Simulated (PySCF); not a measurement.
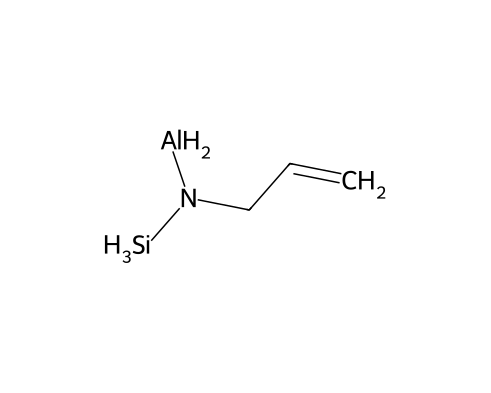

Write the SMILES.

Answer. C=CC[N]([AlH2])[SiH3]

What is the molecular formula?

Answer. C3H10AlNSi.

An optimisation with GFN2-xTB gave a structure of which point group?

Answer. C1. Other conformers may differ.

The parts below concern this one geometry. Atoms keep their numbers from picture to picture. The computed structure is the end point of a GFN2-xTB optimisation. No frequency run is at hand to confirm it as a minimum.

### Dipole moment

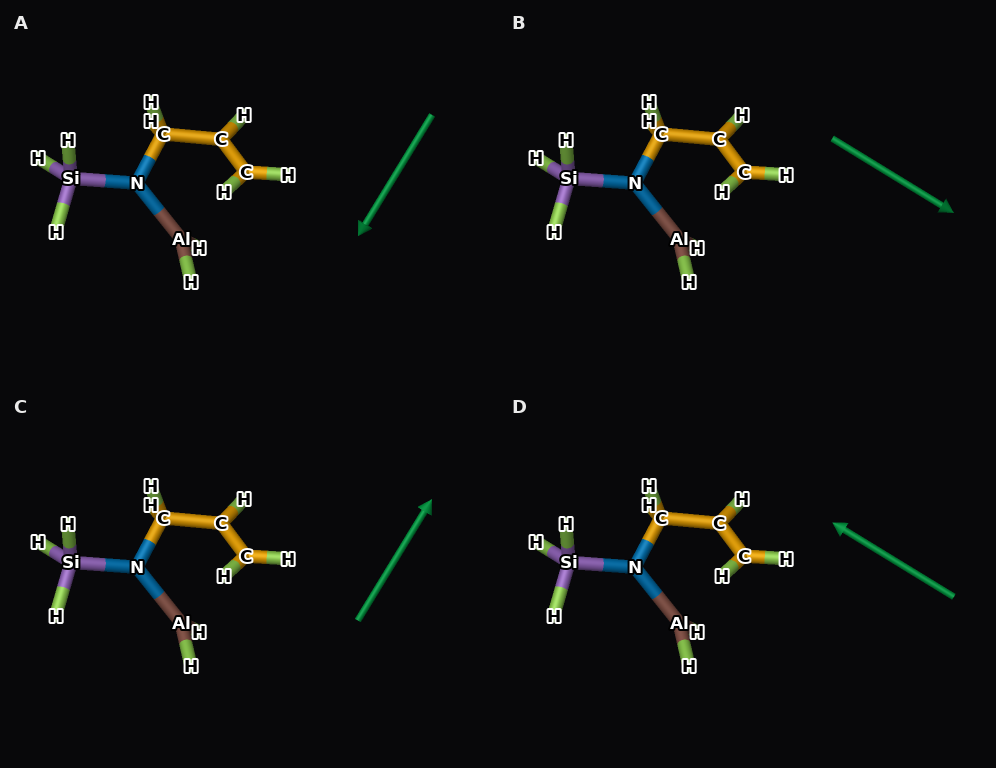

The same molecule four times, each with an arrow. No frequency run is at hand to confirm it as a minimum. Properties computed with B3LYP/pcJ-1, gas phase (PySCF 2.14.0).

Which arrow points along the dipole moment, from the negative to the positive end?

Answer. C. The dipole moment is 2.49 D.

### Spin–spin coupling

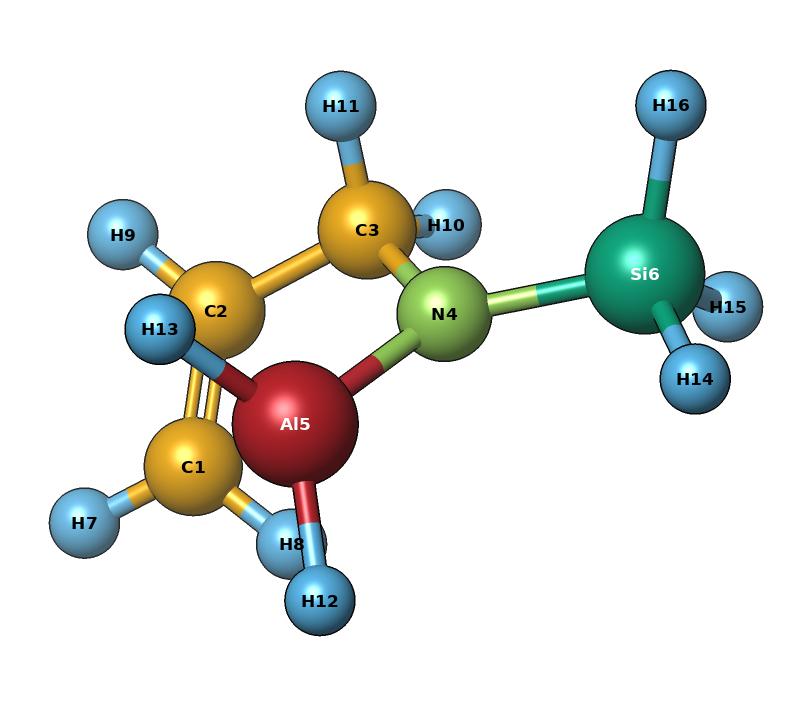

No frequency run is at hand to confirm it as a minimum. Method: B3LYP/pcJ-1 indirect spin-spin coupling, non-relativistic, gas phase (PySCF 2.14.0). Isotopes: 27Al, 13C, 1H, 15N, 29Si.

Give the spin–spin coupling constants of these pairs, with the number of bonds between them: Si6/H14, N4/H14, N4/H15, N4/H9, Si6/H10.

| pair | bonds apart | J (Hz) |
| --- | --- | --- |
| Si6, H14 | 1 | −219.6 |
| N4, H14 | 2 | −8.2 |
| N4, H15 | 2 | −3.5 |
| N4, H9 | 3 | −2.9 |
| Si6, H10 | 3 | −5.2 |

### Quadrupole coupling

No frequency run is at hand to confirm it as a minimum. Electric field gradients from the ground-state density, B3LYP/pcJ-1 (PySCF 2.14.0), non-relativistic apart from any core potentials.

Give the largest field-gradient component, the quadrupole coupling constant and the asymmetry for 14N at N4 (Q = 20.44 mb), 27Al at Al5 (Q = 146.6 mb).

```
atom  V_zz (a.u.)  e²qQ/h (MHz)     η
  N4       −0.784         −3.76  0.95
 Al5        1.291          44.5  0.18
```

The geometry is semi-empirical. Around Al, Si such bond lengths and angles can be off by a tenth of an ångström or more and by several degrees, and values that hang on the shape move with them.

Run time: the B3LYP/pcJ-1 indirect spin-spin coupling run behind this (16 atoms in its input) needed 2.4 min on one thread of Arm Neoverse N1, with a peak memory of 1.1 GiB. The host was shared, so the time is rough.
